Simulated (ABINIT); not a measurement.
InB3: geometry relaxation (part 1 of 3)

InB3 (4 atoms in the cell), computed with Kohn-Sham DFT of a periodic cell, LDA, HGH LDA, no spin polarisation (ABINIT 10.8.3).

The structure was built on a prototype by a generator; it need not be a known phase.

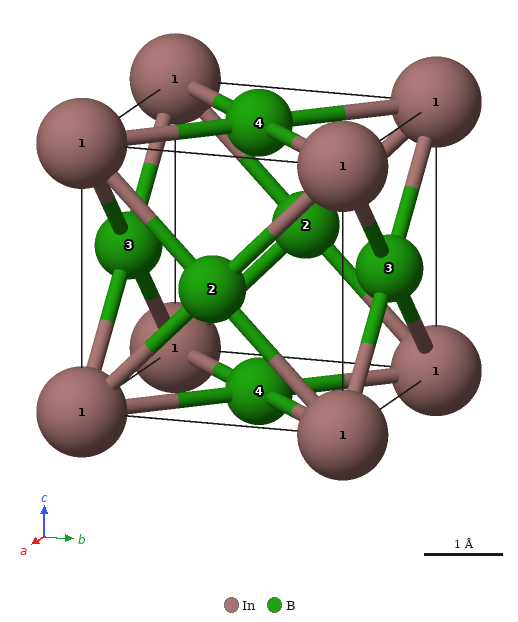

**Figure 1.** The input geometry (ball-and-stick view of the cell of the calculation, seen slightly off an axis; atoms are numbered from 1 in the order of the input). An atom can appear more than once, as a periodic image.

### Input file
```
# Pseudopotentials
pp_dirpath "./"
pseudos "In.hgh, B.hgh"

# Structure
acell 3*1.0 Angstrom
rprim
     3.5840100000     0.0000000000     0.0000000000
     0.0000000000     3.5840100000     0.0000000000
     0.0000000000     0.0000000000     3.5840100000
ntypat 2
znucl 49 5
natom 4
typat 1 2 2 2
chkprim 0
chksymtnons 0
tolsym 1.0e-6
xred
            0.0            0.0            0.0
            0.0            1/2            1/2
            1/2            0.0            1/2
            1/2            1/2            0.0

# Plane-wave basis
ecut 870.764360 eV
ecutsm 0.5

# k points
kptopt 1
ngkpt 6 6 6
nshiftk 1
shiftk 0.0 0.0 0.0

# Exchange and correlation
ixc 7

# Bands and occupations
nband 10
occopt 3
tsmear 0.00183747

# SCF cycle
nstep 80
tolvrs 1.0e-12

# Output
iomode 3
prteig 0
prtebands 0
prtwf 0
prtden 0

# Relaxation
ionmov 2
optcell 2
ntime 50
tolmxf 2.0e-5
dilatmx 1.08
```

Hardware: 4 threads of Arm Neoverse V1, 24 GiB of memory available, shared host.

Launch command:
```bash
mpirun --bind-to none -np 4 abinit run.abi > log 2>&1
```

### The program's output
```
.Version 10.8.3 of ABINIT
 Symmetries : space group Pm -3 m (#221); Bravais cP (primitive cubic)
================================================================================
 Values of the parameters that define the memory need of the present run
     intxc =       0    ionmov =       2      iscf =       7    lmnmax =       6
     lnmax =       6     mgfft =      40  mpssoang =       3    mqgrid =    3001
     natom =       4  nloc_mem =       1    nspden =       1   nspinor =       1
    nsppol =       1      nsym =      48    n1xccc =       0    ntypat =       2
    occopt =       3   xclevel =       1
       mpw =        3395          nfft =       64000          nkpt =          20
================================================================================
================================================================================

--------------------------------------------------------------------------------
------------- Echo of variables that govern the present computation ------------
--------------------------------------------------------------------------------
 -outvars: echo values of preprocessed input variables --------
            acell      1.8897261259E+00  1.8897261259E+00  1.8897261259E+00 Bohr
              amu      1.14820000E+02  1.08110000E+01
          chkprim           0
      chksymtnons           0
          dilatmx      1.08000000E+00
             ecut      3.20000000E+01 Hartree
           ecutsm      5.00000000E-01 Hartree
           ionmov           2
              ixc           7
         kptrlatt        6    0    0      0    6    0      0    0    6
          kptrlen      4.06367840E+01
            natom           4
            nband          10
            ngfft          40      40      40
             nkpt          20
            nstep          80
             nsym          48
            ntime          50
           ntypat           2
           occopt           3
          optcell           2
           prtden           0
        prtebands           0
           prteig           0
            prtwf           0
            rprim      3.5840100000E+00  0.0000000000E+00  0.0000000000E+00
                       0.0000000000E+00  3.5840100000E+00  0.0000000000E+00
                       0.0000000000E+00  0.0000000000E+00  3.5840100000E+00
          spgroup         221
           tolmxf      2.00000000E-05
           tolsym      1.00000000E-06
           tolvrs      1.00000000E-12
           tsmear      1.83747000E-03 Hartree
            typat      1  2  2  2
           xangst      0.0000000000E+00  0.0000000000E+00  0.0000000000E+00
                       0.0000000000E+00  1.7920050000E+00  1.7920050000E+00
                       1.7920050000E+00  0.0000000000E+00  1.7920050000E+00
                       1.7920050000E+00  1.7920050000E+00  0.0000000000E+00
            xcart      0.0000000000E+00  0.0000000000E+00  0.0000000000E+00
                       0.0000000000E+00  3.3863986663E+00  3.3863986663E+00
                       3.3863986663E+00  0.0000000000E+00  3.3863986663E+00
                       3.3863986663E+00  3.3863986663E+00  0.0000000000E+00
             xred      0.0000000000E+00  0.0000000000E+00  0.0000000000E+00
                       0.0000000000E+00  5.0000000000E-01  5.0000000000E-01
                       5.0000000000E-01  0.0000000000E+00  5.0000000000E-01
                       5.0000000000E-01  5.0000000000E-01  0.0000000000E+00
            znucl       49.00000    5.00000

================================================================================

 chkinp: Checking input parameters for consistency.

================================================================================
== DATASET  1 ==================================================================

--- !DatasetInfo
iteration_state: {dtset: 1, }
dimensions: {natom: 4, nkpt: 20, mband: 10, nsppol: 1, nspinor: 1, nspden: 1, mpw: 3395, }
cutoff_energies: {ecut:  32.0, pawecutdg:  -1.0, }
electrons: {nelect:   1.20000000E+01, charge:   0.00000000E+00, occopt:   3.00000000E+00, tsmear:   1.83747000E-03, }
meta: {optdriver: 0, ionmov: 2, optcell: 2, iscf: 7, paral_kgb: 0, }
...

 Exchange-correlation functional for the present dataset will be:
  LDA: Perdew-Wang 92 LSD fit to Ceperley-Alder data - ixc=7
  J.P.Perdew and Y.Wang, PRB 45, 13244 (1992)

 Real(R)+Recip(G) space primitive vectors, cartesian coordinates (Bohr,Bohr^-1):
 R(1)=  6.7727973  0.0000000  0.0000000  G(1)=  0.1476495  0.0000000  0.0000000
 R(2)=  0.0000000  6.7727973  0.0000000  G(2)=  0.0000000  0.1476495  0.0000000
 R(3)=  0.0000000  0.0000000  6.7727973  G(3)=  0.0000000  0.0000000  0.1476495
 Unit cell volume ucvol=  3.1067352E+02 bohr^3
 Angles (23,13,12)=  9.00000000E+01  9.00000000E+01  9.00000000E+01 degrees

 getcut: wavevector=  0.0000  0.0000  0.0000  ngfft=  40  40  40
         ecut(hartree)=     37.325   => boxcut(ratio)=   2.14747

--- Pseudopotential description ------------------------------------------------
- pspini: atom type   1  psp file is ./In.hgh
  49.00000   3.00000     10605                znucl, zion, pspdat
    3    1    2    0      2001   0.00000      pspcod,pspxc,lmax,lloc,mmax,r2well

 pspatm : COMMENT -
  the projectors are not normalized,
  so that the KB energies are not consistent with
  definition in PRB44, 8503 (1991).
  However, this does not influence the results obtained hereafter.

- pspini: atom type   2  psp file is ./B.hgh
   5.00000   3.00000     10605                znucl, zion, pspdat
    3    1    1    0      2001   0.00000      pspcod,pspxc,lmax,lloc,mmax,r2well

 pspatm : COMMENT -
  the projectors are not normalized,
  so that the KB energies are not consistent with
  definition in PRB44, 8503 (1991).
  However, this does not influence the results obtained hereafter.

   1.88213096E+02                                ecore*ucvol(ha*bohr**3)
--------------------------------------------------------------------------------

================================================================================

=== [ionmov= 2] Broyden-Fletcher-Goldfarb-Shanno method (forces)
================================================================================

--- Iteration: ( 1/50) Internal Cycle: (1/1)
--------------------------------------------------------------------------------

---SELF-CONSISTENT-FIELD CONVERGENCE--------------------------------------------

--- !BeginCycle
iteration_state: {dtset: 1, itime: 1, icycle: 1, }
solver: {iscf: 7, nstep: 80, nline: 4, wfoptalg: 0, }
tolerances: {tolvrs: 1.00E-12, }
...

     iter   Etot(hartree)      deltaE(h)  residm     vres2
 ETOT  1  -10.280298207707    -1.028E+01 3.966E-02 6.714E+01
 ETOT  2  -10.309789940120    -2.949E-02 1.933E-03 6.110E+00
 ETOT  3  -10.310361805873    -5.719E-04 1.392E-03 1.523E-01
 ETOT  4  -10.310373883998    -1.208E-05 5.200E-04 5.353E-04
 ETOT  5  -10.310373927131    -4.313E-08 4.181E-04 3.286E-05
 ETOT  6  -10.310373930611    -3.480E-09 1.693E-04 4.146E-07
 ETOT  7  -10.310373930661    -5.060E-11 1.779E-04 6.208E-10
 ETOT  8  -10.310373930661    -2.114E-13 9.173E-05 4.600E-11
 ETOT  9  -10.310373930662    -2.629E-13 1.110E-04 1.037E-12
 ETOT 10  -10.310373930662     2.238E-13 5.164E-05 3.628E-15

 At SCF step   10       vres2   =  3.63E-15 < tolvrs=  1.00E-12 =>converged.

 Cartesian components of stress tensor (hartree/bohr^3)
  sigma(1 1)=  4.01429010E-04  sigma(3 2)=  0.00000000E+00
  sigma(2 2)=  4.01429010E-04  sigma(3 1)=  0.00000000E+00
  sigma(3 3)=  4.01429010E-04  sigma(2 1)=  0.00000000E+00

--- !ResultsGS
iteration_state: {dtset: 1, itime: 1, icycle: 1, }
comment   : Summary of ground state results
lattice_vectors:
- [  6.7727973,   0.0000000,   0.0000000, ]
- [  0.0000000,   6.7727973,   0.0000000, ]
- [  0.0000000,   0.0000000,   6.7727973, ]
lattice_lengths: [   6.77280,    6.77280,    6.77280, ]
lattice_angles: [ 90.000,  90.000,  90.000, ] # degrees, (23, 13, 12)
lattice_volume:   3.1067352E+02
convergence: {deltae:  2.238E-13, res2:  3.628E-15, residm:  5.164E-05, diffor: null, }
etotal    :  -1.03103739E+01
entropy   :   0.00000000E+00
fermie    :   2.33661770E-01
cartesian_stress_tensor: # hartree/bohr^3
- [  4.01429010E-04,   0.00000000E+00,   0.00000000E+00, ]
- [  0.00000000E+00,   4.01429010E-04,   0.00000000E+00, ]
- [  0.00000000E+00,   0.00000000E+00,   4.01429010E-04, ]
pressure_GPa:  -1.1810E+01
xred      :
- [  0.0000E+00,   0.0000E+00,   0.0000E+00, In]
- [  0.0000E+00,   5.0000E-01,   5.0000E-01,  B]
- [  5.0000E-01,   0.0000E+00,   5.0000E-01,  B]
- [  5.0000E-01,   5.0000E-01,   0.0000E+00,  B]
cartesian_forces: # hartree/bohr
- [ -0.00000000E+00,  -0.00000000E+00,  -0.00000000E+00, ]
- [ -0.00000000E+00,  -0.00000000E+00,  -0.00000000E+00, ]
- [ -0.00000000E+00,  -0.00000000E+00,  -0.00000000E+00, ]
- [ -0.00000000E+00,  -0.00000000E+00,  -0.00000000E+00, ]
force_length_stats: {min:   0.00000000E+00, max:   0.00000000E+00, mean:   0.00000000E+00, }
...

 Integrated electronic density in atomic spheres:
 ------------------------------------------------
 Atom  Sphere_radius  Integrated_density
    1        2.00000          0.68943786
    2        2.00000          1.97812037
    3        2.00000          1.97812037
    4        2.00000          1.97812037

---OUTPUT-----------------------------------------------------------------------

 Cartesian coordinates (xcart) [bohr]
  0.00000000000000E+00  0.00000000000000E+00  0.00000000000000E+00
  0.00000000000000E+00  3.38639866625737E+00  3.38639866625737E+00
  3.38639866625737E+00  0.00000000000000E+00  3.38639866625737E+00
  3.38639866625737E+00  3.38639866625737E+00  0.00000000000000E+00
 Reduced coordinates (xred)
  0.00000000000000E+00  0.00000000000000E+00  0.00000000000000E+00
  0.00000000000000E+00  5.00000000000000E-01  5.00000000000000E-01
  5.00000000000000E-01  0.00000000000000E+00  5.00000000000000E-01
  5.00000000000000E-01  5.00000000000000E-01  0.00000000000000E+00
 Cartesian forces (fcart) [Ha/bohr]; max,rms= 0.00000E+00 0.00000E+00 (free atoms)
 -0.00000000000000E+00 -0.00000000000000E+00 -0.00000000000000E+00
 -0.00000000000000E+00 -0.00000000000000E+00 -0.00000000000000E+00
 -0.00000000000000E+00 -0.00000000000000E+00 -0.00000000000000E+00
 -0.00000000000000E+00 -0.00000000000000E+00 -0.00000000000000E+00
 Gradient of E wrt nuclear positions in reduced coordinates (gred)
  0.00000000000000E+00  0.00000000000000E+00  0.00000000000000E+00
  0.00000000000000E+00  0.00000000000000E+00  0.00000000000000E+00
  0.00000000000000E+00  0.00000000000000E+00  0.00000000000000E+00
  0.00000000000000E+00  0.00000000000000E+00  0.00000000000000E+00
 Scale of Primitive Cell (acell) [bohr]
  1.88972612590778E+00  1.88972612590778E+00  1.88972612590778E+00
 Real space primitive translations (rprimd) [bohr]
  6.77279733251475E+00  0.00000000000000E+00  0.00000000000000E+00
  0.00000000000000E+00  6.77279733251475E+00  0.00000000000000E+00
  0.00000000000000E+00  0.00000000000000E+00  6.77279733251475E+00
 Unitary Cell Volume (ucvol) [Bohr^3]=  3.10673521533291E+02
 Angles (23,13,12)= [degrees]
  9.00000000000000E+01  9.00000000000000E+01  9.00000000000000E+01
 Lengths [Bohr]
  6.77279733251475E+00  6.77279733251475E+00  6.77279733251475E+00
 Stress tensor in cartesian coordinates (strten) [Ha/bohr^3]
  4.01429009527249E-04  0.00000000000000E+00  0.00000000000000E+00
  0.00000000000000E+00  4.01429009527249E-04  0.00000000000000E+00
  0.00000000000000E+00  0.00000000000000E+00  4.01429009527248E-04
 Total energy (etotal) [Ha]= -1.03103739306615E+01

--- Iteration: ( 2/50) Internal Cycle: (1/1)
--------------------------------------------------------------------------------

---SELF-CONSISTENT-FIELD CONVERGENCE--------------------------------------------

--- !BeginCycle
iteration_state: {dtset: 1, itime: 2, icycle: 1, }
solver: {iscf: 7, nstep: 80, nline: 4, wfoptalg: 0, }
tolerances: {tolvrs: 1.00E-12, }
...

     iter   Etot(hartree)      deltaE(h)  residm     vres2
 ETOT  1  -10.313829778810    -1.031E+01 1.020E-02 3.135E+00
 ETOT  2  -10.314194452834    -3.647E-04 1.496E-05 1.326E-02
 ETOT  3  -10.314195452568    -9.997E-07 1.719E-05 1.415E-03
 ETOT  4  -10.314195550682    -9.811E-08 8.567E-06 2.559E-06
 ETOT  5  -10.314195550889    -2.077E-10 6.212E-06 1.139E-08
 ETOT  6  -10.314195550891    -1.835E-12 3.075E-06 1.365E-10
 ETOT  7  -10.314195550892    -4.192E-13 1.962E-06 1.391E-12
 ETOT  8  -10.314195550891     1.616E-13 1.096E-06 2.073E-14

 At SCF step    8       vres2   =  2.07E-14 < tolvrs=  1.00E-12 =>converged.
```

The LDA cell relaxation behind this (4 atoms in its input) took 17 s of wall time on 4 MPI ranks of Arm Neoverse V1. The machine was shared with other jobs, which can slow a run.
